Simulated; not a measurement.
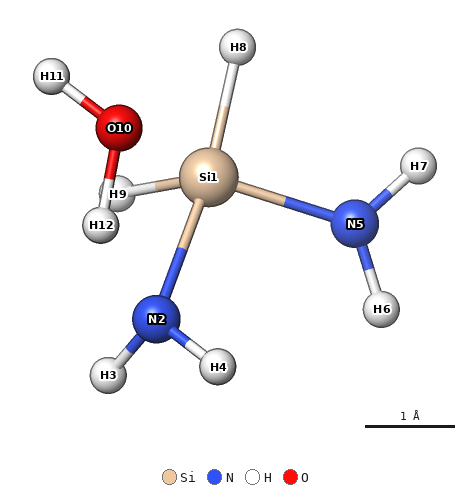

**Figure 1.** The structure as given in the input (ball-and-stick view, seen at a tilt; atoms are numbered from 1 in the order of the input). Bond lengths as drawn: H–N 1.01 to 1.02 Å, H–O 0.97 to 1.11 Å, H–Si 1.50 to 1.51 Å and N–Si 1.73 to 1.93 Å.

Molecular dynamics of SiN2H8O (part 1 of 3)

System: SiN2H8O.
Method: RKS B3LYP/6-31G*.

It belongs to a series of runs on one base structure; here: dynamics from the highest image of the converged band. Figures and captions count atoms from 1; the log counts them from 0 in places.

## What the program printed
```
Engine: dft, x86_64-unknown-linux-gnu
Functional definition: B3LYP
  parameter a0 = 0.2
  parameter ax = 0.72
  parameter ac = 0.81
  exchange = (1 - a0 - ax)*slater_x + ax*b88_x + a0*exact_x
  correlation = (1 - ac)*vwn_rpa_c + ac*lyp_c
906 factors; integrals over basis functions are off by at most 6.0e-4 eV
mean field evaluation 1: about -13022.7844 eV, gradient 8.1e1 eV
mean field evaluation 2: about -13007.3352 eV, gradient 1.2e2 eV
mean field evaluation 4: about -13035.0693 eV, gradient 5.1e0 eV
mean field evaluation 8: about -13035.1391 eV, gradient 7.9e-2 eV
mean field -13035.13911833 eV, -479.0325270638 hartree, gradient 1.8e-5 eV, S^2 0.000000; 0 other end points of the search recorded, 0 dependent functions left out
the calculation of the forces begins
reference -13035.13933926 eV, -479.0325351829 hartree; 22, 22 occupied and 58, 58 virtual orbitals, 906 factors
md step     0: t =     0.00 fs  T =   100.0 K  F+E_penalty+E_count = -13035.13911833 eV  E_kin = 0.129260 eV  conserved = -13035.00985833 eV  (25 SCF iters)
these checks for a lower state are left out or cut short: starts, cluster_reference, orbital_swaps, neighbouring_geometries, increment
906 factors; integrals over basis functions are off by at most 6.0e-4 eV
mean field evaluation 16: about -13035.1165 eV, gradient 6.9e-1 eV
mean field -13035.13528749 eV, -479.0323862834 hartree, gradient 8.1e-5 eV, S^2 0.000000; 0 other end points of the search recorded, 0 dependent functions left out
the calculation of the forces begins
reference -13035.13550831 eV, -479.0323943982 hartree; 22, 22 occupied and 58, 58 virtual orbitals, 906 factors
md step     1: t =     0.50 fs  T =    97.1 K  F+E_penalty+E_count = -13035.13528749 eV  E_kin = 0.125521 eV  conserved = -13035.00976667 eV  (27 SCF iters)
[... from here on the SCF iterations and repeated set-up lines of each step are left out, up to the last step ...]
md step     2: t =     1.00 fs  T =    89.4 K  F+E_penalty+E_count = -13035.12510279 eV  E_kin = 0.115556 eV  conserved = -13035.00954728 eV  (27 SCF iters)
md step     3: t =     1.50 fs  T =    79.4 K  F+E_penalty+E_count = -13035.11196597 eV  E_kin = 0.102674 eV  conserved = -13035.00929150 eV  (23 SCF iters)
md step     4: t =     2.00 fs  T =    70.2 K  F+E_penalty+E_count = -13035.09987086 eV  E_kin = 0.090776 eV  conserved = -13035.00909531 eV  (23 SCF iters)
md step     5: t =     2.50 fs  T =    64.1 K  F+E_penalty+E_count = -13035.09189239 eV  E_kin = 0.082868 eV  conserved = -13035.00902473 eV  (23 SCF iters)
md step     6: t =     3.00 fs  T =    61.9 K  F+E_penalty+E_count = -13035.08914538 eV  E_kin = 0.080051 eV  conserved = -13035.00909444 eV  (23 SCF iters)
md step     7: t =     3.50 fs  T =    62.9 K  F+E_penalty+E_count = -13035.09055310 eV  E_kin = 0.081288 eV  conserved = -13035.00926528 eV  (24 SCF iters)
md step     8: t =     4.00 fs  T =    65.0 K  F+E_penalty+E_count = -13035.09345569 eV  E_kin = 0.083994 eV  conserved = -13035.00946202 eV  (24 SCF iters)
md step     9: t =     4.50 fs  T =    65.9 K  F+E_penalty+E_count = -13035.09479721 eV  E_kin = 0.085198 eV  conserved = -13035.00959970 eV  (27 SCF iters)
md step    10: t =     5.00 fs  T =    64.1 K  F+E_penalty+E_count = -13035.09246261 eV  E_kin = 0.082848 eV  conserved = -13035.00961412 eV  (27 SCF iters)
md step    11: t =     5.50 fs  T =    59.4 K  F+E_penalty+E_count = -13035.08627101 eV  E_kin = 0.076781 eV  conserved = -13035.00949046 eV  (26 SCF iters)
md step    12: t =     6.00 fs  T =    53.3 K  F+E_penalty+E_count = -13035.07817980 eV  E_kin = 0.068901 eV  conserved = -13035.00927898 eV  (27 SCF iters)
md step    13: t =     6.50 fs  T =    48.3 K  F+E_penalty+E_count = -13035.07147749 eV  E_kin = 0.062395 eV  conserved = -13035.00908217 eV  (24 SCF iters)
md step    14: t =     7.00 fs  T =    46.6 K  F+E_penalty+E_count = -13035.06919184 eV  E_kin = 0.060185 eV  conserved = -13035.00900729 eV  (24 SCF iters)
md step    15: t =     7.50 fs  T =    49.0 K  F+E_penalty+E_count = -13035.07245581 eV  E_kin = 0.063352 eV  conserved = -13035.00910334 eV  (24 SCF iters)
md step    16: t =     8.00 fs  T =    54.5 K  F+E_penalty+E_count = -13035.07976909 eV  E_kin = 0.070441 eV  conserved = -13035.00932779 eV  (24 SCF iters)
md step    17: t =     8.50 fs  T =    60.4 K  F+E_penalty+E_count = -13035.08765289 eV  E_kin = 0.078084 eV  conserved = -13035.00956880 eV  (27 SCF iters)
md step    18: t =     9.00 fs  T =    63.9 K  F+E_penalty+E_count = -13035.09235953 eV  E_kin = 0.082651 eV  conserved = -13035.00970886 eV  (27 SCF iters)
md step    19: t =     9.50 fs  T =    63.4 K  F+E_penalty+E_count = -13035.09167991 eV  E_kin = 0.081994 eV  conserved = -13035.00968566 eV  (26 SCF iters)
md step    20: t =    10.00 fs  T =    59.1 K  F+E_penalty+E_count = -13035.08592398 eV  E_kin = 0.076409 eV  conserved = -13035.00951515 eV  (27 SCF iters)
md step    21: t =    10.50 fs  T =    52.9 K  F+E_penalty+E_count = -13035.07769932 eV  E_kin = 0.068425 eV  conserved = -13035.00927438 eV  (26 SCF iters)
md step    22: t =    11.00 fs  T =    47.7 K  F+E_penalty+E_count = -13035.07073201 eV  E_kin = 0.061671 eV  conserved = -13035.00906102 eV  (27 SCF iters)
md step    23: t =    11.50 fs  T =    45.9 K  F+E_penalty+E_count = -13035.06834675 eV  E_kin = 0.059395 eV  conserved = -13035.00895203 eV  (24 SCF iters)
md step    24: t =    12.00 fs  T =    49.0 K  F+E_penalty+E_count = -13035.07225836 eV  E_kin = 0.063282 eV  conserved = -13035.00897634 eV  (27 SCF iters)
md step    25: t =    12.50 fs  T =    56.5 K  F+E_penalty+E_count = -13035.08210466 eV  E_kin = 0.072994 eV  conserved = -13035.00911058 eV  (27 SCF iters)
md step    26: t =    13.00 fs  T =    66.9 K  F+E_penalty+E_count = -13035.09580294 eV  E_kin = 0.086509 eV  conserved = -13035.00929384 eV  (27 SCF iters)
md step    27: t =    13.50 fs  T =    78.2 K  F+E_penalty+E_count = -13035.11051093 eV  E_kin = 0.101060 eV  conserved = -13035.00945107 eV  (27 SCF iters)
md step    28: t =    14.00 fs  T =    88.4 K  F+E_penalty+E_count = -13035.12381836 eV  E_kin = 0.114300 eV  conserved = -13035.00951828 eV  (26 SCF iters)
md step    29: t =    14.50 fs  T =    96.9 K  F+E_penalty+E_count = -13035.13476271 eV  E_kin = 0.125298 eV  conserved = -13035.00946429 eV  (26 SCF iters)
md step    30: t =    15.00 fs  T =   104.4 K  F+E_penalty+E_count = -13035.14430432 eV  E_kin = 0.134994 eV  conserved = -13035.00930985 eV  (26 SCF iters)
md step    31: t =    15.50 fs  T =   112.8 K  F+E_penalty+E_count = -13035.15498837 eV  E_kin = 0.145859 eV  conserved = -13035.00912969 eV  (27 SCF iters)
md step    32: t =    16.00 fs  T =   124.4 K  F+E_penalty+E_count = -13035.16977694 eV  E_kin = 0.160747 eV  conserved = -13035.00902962 eV  (26 SCF iters)
md step    33: t =    16.50 fs  T =   140.3 K  F+E_penalty+E_count = -13035.19043586 eV  E_kin = 0.181339 eV  conserved = -13035.00909659 eV  (26 SCF iters)
md step    34: t =    17.00 fs  T =   160.1 K  F+E_penalty+E_count = -13035.21624514 eV  E_kin = 0.206900 eV  conserved = -13035.00934494 eV  (26 SCF iters)
md step    35: t =    17.50 fs  T =   181.1 K  F+E_penalty+E_count = -13035.24382743 eV  E_kin = 0.234133 eV  conserved = -13035.00969481 eV  (26 SCF iters)
md step    36: t =    18.00 fs  T =   199.9 K  F+E_penalty+E_count = -13035.26840153 eV  E_kin = 0.258403 eV  conserved = -13035.00999877 eV  (25 SCF iters)
md step    37: t =    18.50 fs  T =   213.5 K  F+E_penalty+E_count = -13035.28603562 eV  E_kin = 0.275934 eV  conserved = -13035.01010205 eV  (25 SCF iters)
md step    38: t =    19.00 fs  T =   221.3 K  F+E_penalty+E_count = -13035.29594049 eV  E_kin = 0.286024 eV  conserved = -13035.00991642 eV  (26 SCF iters)
md step    39: t =    19.50 fs  T =   226.0 K  F+E_penalty+E_count = -13035.30167607 eV  E_kin = 0.292192 eV  conserved = -13035.00948394 eV  (24 SCF iters)
md step    40: t =    20.00 fs  T =   233.1 K  F+E_penalty+E_count = -13035.31033699 eV  E_kin = 0.301336 eV  conserved = -13035.00900084 eV  (27 SCF iters)
md step    41: t =    20.50 fs  T =   248.1 K  F+E_penalty+E_count = -13035.32947580 eV  E_kin = 0.320729 eV  conserved = -13035.00874653 eV  (26 SCF iters)
md step    42: t =    21.00 fs  T =   273.9 K  F+E_penalty+E_count = -13035.36293712 eV  E_kin = 0.354026 eV  conserved = -13035.00891129 eV  (26 SCF iters)
md step    43: t =    21.50 fs  T =   308.4 K  F+E_penalty+E_count = -13035.40812833 eV  E_kin = 0.398683 eV  conserved = -13035.00944500 eV  (27 SCF iters)
md step    44: t =    22.00 fs  T =   345.6 K  F+E_penalty+E_count = -13035.45683520 eV  E_kin = 0.446753 eV  conserved = -13035.01008193 eV  (27 SCF iters)
md step    45: t =    22.50 fs  T =   378.1 K  F+E_penalty+E_count = -13035.49919491 eV  E_kin = 0.488671 eV  conserved = -13035.01052433 eV  (27 SCF iters)
md step    46: t =    23.00 fs  T =   400.4 K  F+E_penalty+E_count = -13035.52820748 eV  E_kin = 0.517598 eV  conserved = -13035.01060971 eV  (27 SCF iters)
md step    47: t =    23.50 fs  T =   411.6 K  F+E_penalty+E_count = -13035.54232328 eV  E_kin = 0.531976 eV  conserved = -13035.01034698 eV  (27 SCF iters)
md step    48: t =    24.00 fs  T =   414.3 K  F+E_penalty+E_count = -13035.54544666 eV  E_kin = 0.535588 eV  conserved = -13035.00985834 eV  (27 SCF iters)
md step    49: t =    24.50 fs  T =   414.5 K  F+E_penalty+E_count = -13035.54511757 eV  E_kin = 0.535809 eV  conserved = -13035.00930856 eV  (27 SCF iters)
md step    50: t =    25.00 fs  T =   418.6 K  F+E_penalty+E_count = -13035.54993816 eV  E_kin = 0.541082 eV  conserved = -13035.00885619 eV  (27 SCF iters)
md step    51: t =    25.50 fs  T =   432.0 K  F+E_penalty+E_count = -13035.56704520 eV  E_kin = 0.558423 eV  conserved = -13035.00862210 eV  (27 SCF iters)
md step    52: t =    26.00 fs  T =   457.6 K  F+E_penalty+E_count = -13035.60016906 eV  E_kin = 0.591501 eV  conserved = -13035.00866813 eV  (25 SCF iters)
md step    53: t =    26.50 fs  T =   494.9 K  F+E_penalty+E_count = -13035.64864967 eV  E_kin = 0.639663 eV  conserved = -13035.00898675 eV  (26 SCF iters)
md step    54: t =    27.00 fs  T =   540.0 K  F+E_penalty+E_count = -13035.70757497 eV  E_kin = 0.698067 eV  conserved = -13035.00950772 eV  (25 SCF iters)
md step    55: t =    27.50 fs  T =   587.1 K  F+E_penalty+E_count = -13035.76895146 eV  E_kin = 0.758840 eV  conserved = -13035.01011170 eV  (26 SCF iters)
md step    56: t =    28.00 fs  T =   629.0 K  F+E_penalty+E_count = -13035.82369631 eV  E_kin = 0.813063 eV  conserved = -13035.01063286 eV  (26 SCF iters)
md step    57: t =    28.50 fs  T =   660.3 K  F+E_penalty+E_count = -13035.86433284 eV  E_kin = 0.853467 eV  conserved = -13035.01086575 eV  (26 SCF iters)
md step    58: t =    29.00 fs  T =   678.9 K  F+E_penalty+E_count = -13035.88818518 eV  E_kin = 0.877566 eV  conserved = -13035.01061895 eV  (25 SCF iters)
md step    59: t =    29.50 fs  T =   688.7 K  F+E_penalty+E_count = -13035.90006456 eV  E_kin = 0.890185 eV  conserved = -13035.00987967 eV  (26 SCF iters)
md step    60: t =    30.00 fs  T =   698.6 K  F+E_penalty+E_count = -13035.91200566 eV  E_kin = 0.903014 eV  conserved = -13035.00899165 eV  (26 SCF iters)
md step    61: t =    30.50 fs  T =   718.9 K  F+E_penalty+E_count = -13035.93775502 eV  E_kin = 0.929197 eV  conserved = -13035.00855782 eV  (26 SCF iters)
md step    62: t =    31.00 fs  T =   754.2 K  F+E_penalty+E_count = -13035.98382952 eV  E_kin = 0.974875 eV  conserved = -13035.00895474 eV  (26 SCF iters)
md step    63: t =    31.50 fs  T =   800.1 K  F+E_penalty+E_count = -13036.04413917 eV  E_kin = 1.034202 eV  conserved = -13035.00993692 eV  (26 SCF iters)
md step    64: t =    32.00 fs  T =   845.4 K  F+E_penalty+E_count = -13036.10359886 eV  E_kin = 1.092740 eV  conserved = -13035.01085858 eV  (26 SCF iters)
md step    65: t =    32.50 fs  T =   879.2 K  F+E_penalty+E_count = -13036.14765789 eV  E_kin = 1.136427 eV  conserved = -13035.01123106 eV  (25 SCF iters)
md step    66: t =    33.00 fs  T =   896.5 K  F+E_penalty+E_count = -13036.16986549 eV  E_kin = 1.158878 eV  conserved = -13035.01098731 eV  (26 SCF iters)
md step    67: t =    33.50 fs  T =   899.7 K  F+E_penalty+E_count = -13036.17332034 eV  E_kin = 1.162964 eV  conserved = -13035.01035628 eV  (28 SCF iters)
md step    68: t =    34.00 fs  T =   895.7 K  F+E_penalty+E_count = -13036.16745564 eV  E_kin = 1.157815 eV  conserved = -13035.00964025 eV  (29 SCF iters)
md step    69: t =    34.50 fs  T =   893.0 K  F+E_penalty+E_count = -13036.16339183 eV  E_kin = 1.154308 eV  conserved = -13035.00908403 eV  (29 SCF iters)
md step    70: t =    35.00 fs  T =   898.3 K  F+E_penalty+E_count = -13036.16998585 eV  E_kin = 1.161151 eV  conserved = -13035.00883488 eV  (29 SCF iters)
md step    71: t =    35.50 fs  T =   914.8 K  F+E_penalty+E_count = -13036.19137213 eV  E_kin = 1.182433 eV  conserved = -13035.00893906 eV  (28 SCF iters)
md step    72: t =    36.00 fs  T =   941.3 K  F+E_penalty+E_count = -13036.22613472 eV  E_kin = 1.216780 eV  conserved = -13035.00935485 eV  (29 SCF iters)
md step    73: t =    36.50 fs  T =   973.2 K  F+E_penalty+E_count = -13036.26794389 eV  E_kin = 1.257970 eV  conserved = -13035.00997413 eV  (28 SCF iters)
md step    74: t =    37.00 fs  T =  1003.1 K  F+E_penalty+E_count = -13036.30731271 eV  E_kin = 1.296670 eV  conserved = -13035.01064271 eV  (29 SCF iters)
md step    75: t =    37.50 fs  T =  1023.5 K  F+E_penalty+E_count = -13036.33415246 eV  E_kin = 1.322989 eV  conserved = -13035.01116300 eV  (29 SCF iters)
md step    76: t =    38.00 fs  T =  1028.7 K  F+E_penalty+E_count = -13036.34100575 eV  E_kin = 1.329706 eV  conserved = -13035.01129948 eV  (25 SCF iters)
md step    77: t =    38.50 fs  T =  1017.9 K  F+E_penalty+E_count = -13036.32664663 eV  E_kin = 1.315771 eV  conserved = -13035.01087557 eV  (25 SCF iters)
md step    78: t =    39.00 fs  T =   996.8 K  F+E_penalty+E_count = -13036.29844839 eV  E_kin = 1.288463 eV  conserved = -13035.00998503 eV  (25 SCF iters)
md step    79: t =    39.50 fs  T =   975.8 K  F+E_penalty+E_count = -13036.27046654 eV  E_kin = 1.261335 eV  conserved = -13035.00913177 eV  (25 SCF iters)
md step    80: t =    40.00 fs  T =   964.5 K  F+E_penalty+E_count = -13036.25567088 eV  E_kin = 1.246720 eV  conserved = -13035.00895081 eV  (28 SCF iters)
md step    81: t =    40.50 fs  T =   964.8 K  F+E_penalty+E_count = -13036.25669349 eV  E_kin = 1.247081 eV  conserved = -13035.00961249 eV  (28 SCF iters)
md step    82: t =    41.00 fs  T =   969.2 K  F+E_penalty+E_count = -13036.26346071 eV  E_kin = 1.252846 eV  conserved = -13035.01061458 eV  (28 SCF iters)
md step    83: t =    41.50 fs  T =   966.4 K  F+E_penalty+E_count = -13036.26049718 eV  E_kin = 1.249229 eV  conserved = -13035.01126847 eV  (28 SCF iters)
md step    84: t =    42.00 fs  T =   948.4 K  F+E_penalty+E_count = -13036.23718041 eV  E_kin = 1.225929 eV  conserved = -13035.01125153 eV  (28 SCF iters)
md step    85: t =    42.50 fs  T =   914.7 K  F+E_penalty+E_count = -13036.19296798 eV  E_kin = 1.182284 eV  conserved = -13035.01068421 eV  (28 SCF iters)
md step    86: t =    43.00 fs  T =   871.2 K  F+E_penalty+E_count = -13036.13600216 eV  E_kin = 1.126112 eV  conserved = -13035.00989053 eV  (28 SCF iters)
md step    87: t =    43.50 fs  T =   827.1 K  F+E_penalty+E_count = -13036.07833383 eV  E_kin = 1.069161 eV  conserved = -13035.00917282 eV  (27 SCF iters)
md step    88: t =    44.00 fs  T =   791.0 K  F+E_penalty+E_count = -13036.03116834 eV  E_kin = 1.022448 eV  conserved = -13035.00872026 eV  (27 SCF iters)
md step    89: t =    44.50 fs  T =   768.3 K  F+E_penalty+E_count = -13036.00174011 eV  E_kin = 0.993139 eV  conserved = -13035.00860097 eV  (28 SCF iters)
md step    90: t =    45.00 fs  T =   760.7 K  F+E_penalty+E_count = -13035.99207980 eV  E_kin = 0.983290 eV  conserved = -13035.00878951 eV  (28 SCF iters)
md step    91: t =    45.50 fs  T =   766.0 K  F+E_penalty+E_count = -13035.99931685 eV  E_kin = 0.990111 eV  conserved = -13035.00920580 eV  (27 SCF iters)
md step    92: t =    46.00 fs  T =   779.2 K  F+E_penalty+E_count = -13036.01694168 eV  E_kin = 1.007197 eV  conserved = -13035.00974484 eV  (27 SCF iters)
md step    93: t =    46.50 fs  T =   794.0 K  F+E_penalty+E_count = -13036.03655685 eV  E_kin = 1.026276 eV  conserved = -13035.01028036 eV  (28 SCF iters)
md step    94: t =    47.00 fs  T =   804.1 K  F+E_penalty+E_count = -13036.05003656 eV  E_kin = 1.039396 eV  conserved = -13035.01064025 eV  (27 SCF iters)
md step    95: t =    47.50 fs  T =   805.9 K  F+E_penalty+E_count = -13036.05232595 eV  E_kin = 1.041710 eV  conserved = -13035.01061556 eV  (28 SCF iters)
md step    96: t =    48.00 fs  T =   800.3 K  F+E_penalty+E_count = -13036.04454490 eV  E_kin = 1.034458 eV  conserved = -13035.01008712 eV  (24 SCF iters)
md step    97: t =    48.50 fs  T =   793.9 K  F+E_penalty+E_count = -13036.03539546 eV  E_kin = 1.026148 eV  conserved = -13035.00924716 eV  (28 SCF iters)
md step    98: t =    49.00 fs  T =   796.2 K  F+E_penalty+E_count = -13036.03783636 eV  E_kin = 1.029192 eV  conserved = -13035.00864475 eV  (25 SCF iters)
```

The B3LYP/6-31G* dynamics run behind this (12 atoms in its input) needed 6.3 min of wall time on one thread of Intel Xeon 6975P-C (Granite Rapids), with a peak memory of 0.18 GiB. Command: `dft run input.yaml --threads 1 --pin off --max-ram 2048MiB --backend cpu --events-out ev --progress --plain --runs-dir out`. The host was shared with other jobs. The program was a development build.
